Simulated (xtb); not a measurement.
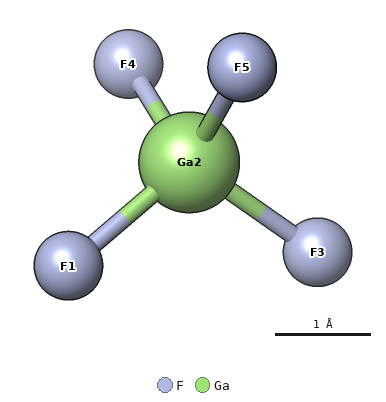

*The input geometry (ball-and-stick view, seen at a tilt; atoms are numbered from 1 in the order of the input). Sticks mark near contacts.*

Bond lengths as drawn: F–Ga 1.76 Å.

**Run report: GaF₄, energy and gradient calculation**

GaF₄, multiplicity 2, computed with GFN0-xTB (xtb 6.7.1).

The geometry comes from this level: GFN2-xTB.

The input (geom.xyz)
```
5

F     -0.60230000     0.05529000     1.65766000
Ga    -0.00005000    -0.00006000     0.00008000
F      1.38239000    -1.09338000    -0.08878000
F     -1.28020000    -0.57835000    -1.06821000
F      0.50016000     1.61651000    -0.50075000
```

File .CHRG
```
0
```

File .UHF
```
1
```

Run on 1 thread of Intel Xeon (Sapphire Rapids), 192 GiB of memory available, shared host.

Launched with:
```bash
xtb --gfn0 --grad -P 1 -- geom.xyz > geom.out 2> xtb.err
```

Log
```
* xtb version 6.7.1
   ID    Z sym.   atoms
    1    9 F      1, 3-5
    2   31 Ga     2

           -------------------------------------------------
          |                Calculation Setup                |
           -------------------------------------------------

          program call               : xtb --gfn0 --grad -P 1 -- geom.xyz
          coordinate file            : geom.xyz
          omp threads                :                     1

########################################################################
[WARNING] Please study the warnings concerning your input carefully
-1- prog_main_parseArguments: The use of '--gfn0' is discouraged, please use '--gfn 0' next time
########################################################################

           -------------------------------------------------
          |                 G F N 0 - x T B                 |
           -------------------------------------------------

      * Hamiltonian:
        H0-scaling (s, p, d)           2.000000    2.486800    2.270000
        zeta-weighting                 1.000000
      * Dispersion:
        s8                             2.850000
        a1                             0.800000
        a2                             4.600000
        s9                             0.000000
      * Repulsion:
        kExp                           1.500000
        rExp                           1.000000
      * Coulomb:
        alpha                          0.000000
        third order                    atomic
        anisotropic                    false
      * Polar bond correction:
        rad-shift                      0.053700
        strength                      -0.012900
        en-exp                         3.484700
        en-scale                       0.509700

          ...................................................
          :                      SETUP                      :
          :.................................................:
          :  # basis functions                  26          :
          :  # atomic orbitals                  25          :
          :  # shells                           11          :
          :  # electrons                        31          :
          :  electronic temp.          300.0000000     K    :
          :  accuracy                    1.0000000          :
          :  -> integral cutoff          0.2500000E+02      :
          :  -> integral neglect         0.1000000E-07      :
          ...................................................
  Checking positiv definite overlap ...  done.

         #    Occupation            Energy/Eh            Energy/eV
      -------------------------------------------------------------
         1        2.0000           -0.8100533             -22.0427
       ...           ...                  ...                  ...
        10        1.9646           -0.4427017             -12.0465
        11        1.8590           -0.4412796             -12.0078
        12        1.8588           -0.4412777             -12.0078
        13        1.8587           -0.4412773             -12.0078
        14        1.8351           -0.4411042             -12.0031
        15        1.8343           -0.4410987             -12.0029
        16        1.8342           -0.4410976             -12.0029 (HOMO)
        17                         -0.0694459              -1.8897 (LUMO)
        18                         -0.0288493              -0.7850
        19                         -0.0287625              -0.7827
        20                         -0.0283946              -0.7727
        21                          0.0900859               2.4514
       ...                                ...                  ...
        25                          0.8805346              23.9606
      -------------------------------------------------------------
                  HL-Gap            0.3716517 Eh           10.1132 eV
             Fermi-level            0.0000000 Eh            0.0000 eV

 EHT (total)                   0 d,  0 h,  0 min,  0.001 sec
 EHT setup                      ...        0 min,  0.000 sec (  3.647%)
 Coordination number            ...        0 min,  0.000 sec (  1.814%)
 EEQ model density              ...        0 min,  0.000 sec (  1.736%)
 D4 Dispersion                  ...        0 min,  0.000 sec (  7.293%)
 Integral evaluation            ...        0 min,  0.000 sec ( 23.774%)
 Cholesky factorization         ...        0 min,  0.000 sec (  1.751%)
 Zeroth order Hamiltonian       ...        0 min,  0.000 sec ( 18.529%)
 Gradient calculation           ...        0 min,  0.000 sec ( 33.143%)

         :::::::::::::::::::::::::::::::::::::::::::::::::::::
         ::                     SUMMARY                     ::
         :::::::::::::::::::::::::::::::::::::::::::::::::::::
         :: total energy             -16.803438574261 Eh    ::
         :: gradient norm              0.017099746352 Eh/a0 ::
         :: HOMO-LUMO gap             10.113156153962 eV    ::
         ::.................................................::
         :: H0 energy                -16.662591702318 Eh    ::
         :: repulsion energy           0.014490690389 Eh    ::
         :: electrostat energy        -0.154453692502 Eh    ::
         :: -> Gsolv                   0.000000000000 Eh    ::
         ::    -> Gsasa                0.000000000000 Eh    ::
         ::    -> Gshift               0.000000000000 Eh    ::
         :: dispersion energy         -0.000883869831 Eh    ::
         :: short-range corr.          0.000000000000 Eh    ::
         :: add. restraining           0.000000000000 Eh    ::
         :: total charge              -0.000000000000 e     ::
         :::::::::::::::::::::::::::::::::::::::::::::::::::::

           -------------------------------------------------
          |                Property Printout                |
           -------------------------------------------------

    * Orbital Energies and Occupations

         #    Occupation            Energy/Eh            Energy/eV
      -------------------------------------------------------------
         1        2.0000           -0.8100533             -22.0427
       ...           ...                  ...                  ...
         4        2.0000           -0.8071451             -21.9635
         5        2.0000           -0.4514005             -12.2832
         6        1.9968           -0.4450283             -12.1098
         7        1.9968           -0.4450282             -12.1098
         8        1.9968           -0.4450271             -12.1098
         9        1.9648           -0.4427089             -12.0467
        10        1.9646           -0.4427017             -12.0465
        11        1.8590           -0.4412796             -12.0078
        12        1.8588           -0.4412777             -12.0078
        13        1.8587           -0.4412773             -12.0078
        14        1.8351           -0.4411042             -12.0031
        15        1.8343           -0.4410987             -12.0029
        16        1.8342           -0.4410976             -12.0029 (HOMO)
        17                         -0.0694459              -1.8897 (LUMO)
        18                         -0.0288493              -0.7850
        19                         -0.0287625              -0.7827
        20                         -0.0283946              -0.7727
        21                          0.0900859               2.4514
        22                          0.0903801               2.4594
        23                          0.8799343              23.9442
        24                          0.8804006              23.9569
        25                          0.8805346              23.9606
      -------------------------------------------------------------
                  HL-Gap            0.3716517 Eh           10.1132 eV
             Fermi-level            0.0000000 Eh            0.0000 eV

     #   Z          covCN         q      C6AA      α(0)
     1   9 F        0.692    -0.239    11.713     3.944
     2  31 Ga       2.770     0.958   228.229    33.083
     3   9 F        0.692    -0.239    11.712     3.944
     4   9 F        0.692    -0.239    11.712     3.944
     5   9 F        0.692    -0.239    11.712     3.944

 Mol. C6AA /au·bohr⁶  :        770.447505
 Mol. C8AA /au·bohr⁸  :      44425.732720
 Mol. α(0) /au        :         48.857709

Wiberg/Mayer (AO) data.
largest (>0.10) Wiberg bond orders for each atom

 ---------------------------------------------------------------------------
     #   Z sym  total        # sym  WBO       # sym  WBO       # sym  WBO
 ---------------------------------------------------------------------------
     1   9 F    0.694 --     2 Ga   0.663
     2  31 Ga   2.650 --     1 F    0.663     3 F    0.662     4 F    0.662
                             5 F    0.662
     3   9 F    0.694 --     2 Ga   0.662
     4   9 F    0.694 --     2 Ga   0.662
     5   9 F    0.694 --     2 Ga   0.662
 ---------------------------------------------------------------------------

Topologies differ in total number of bonds
Writing topology from bond orders to xtbtopo.mol

 dipole moment from electron density (au)
     X       Y       Z
  -0.0003  -0.0002   0.0007  total (Debye):    0.002

           -------------------------------------------------
          | TOTAL ENERGY              -16.803438574261 Eh   |
          | GRADIENT NORM               0.017099746352 Eh/α |
          | HOMO-LUMO GAP              10.113156153962 eV   |
           -------------------------------------------------

------------------------------------------------------------------------
------------------------------------------------------------------------
 total:
 *  cpu-time:     0 d,  0 h,  0 min,  0.010 sec
 * ratio c/w:     0.999 speedup
 SCF:
 *  cpu-time:     0 d,  0 h,  0 min,  0.001 sec
 * ratio c/w:     0.999 speedup
```

Results in brief

| quantity | value |
| --- | --- |
| outcome | converged |
| electrons treated | 31 |
| total energy | −16.803439 hartree |
| dispersion energy | −0.000884 hartree |
| basis functions | 26 |
| largest force | 0.440 eV/Å |
| dipole moment | 0.00 D |
| peak memory | 0.071 GiB |
